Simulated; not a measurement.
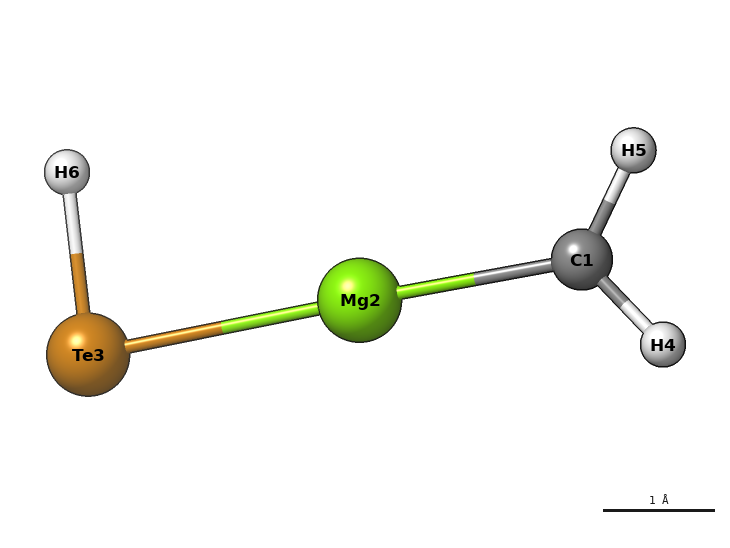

The view is orthographic, and the bar gives the scale. The species has charge +1 and is a spin singlet. The geometry was computed by an optimisation with PBE0-D4/def2-TZVP. No frequency run is at hand to confirm it as a minimum.

Give an XYZ file in the frame of the picture: x to the right, y up, z towards the viewer, origin at the mean of the atomic positions.

```xyz
6
CH3MgTe
C    1.65   0.04   0.54
Mg  -0.35  -0.33  -0.10
Te  -2.80  -0.82  -0.87
H    2.38  -0.73   0.81
H    2.12   1.02   0.64
H   -2.99   0.82  -1.01
```

Timing: the PBE0-D4/def2-TZVP relaxation behind this (6 atoms in its input) took 31 s on 2 threads of Arm Neoverse V1. The host was shared with other jobs. The program was a development build.
